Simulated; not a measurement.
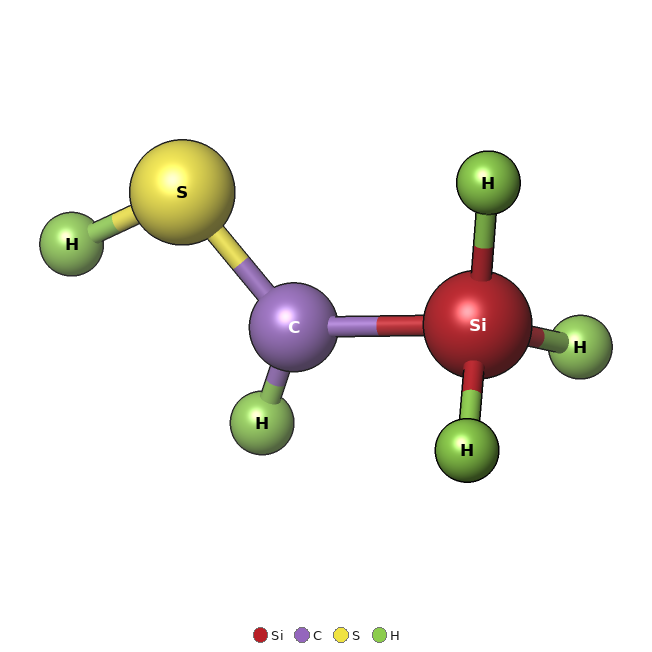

State: charge +1, singlet. The computed structure is the end point of a PBE0-D4/def2-TZVP optimisation. No frequency run is at hand to confirm it as a minimum. Method: RKS PBE0-D4/def2-TZVPP.

**Estimate the dispersion correction.**

−10.7 kJ/mol.

**What is the HOMO energy (Kohn–Sham orbital)?**

−14.84 eV.

**Estimate the HOMO–LUMO gap.**

5.67 eV.

Timing: the PBE0-D4/def2-TZVPP run behind this (8 atoms in its input) took 1.9 s of wall time on 2 threads of Arm Neoverse V2. The host was shared, so the time is rough. The program was a development build.
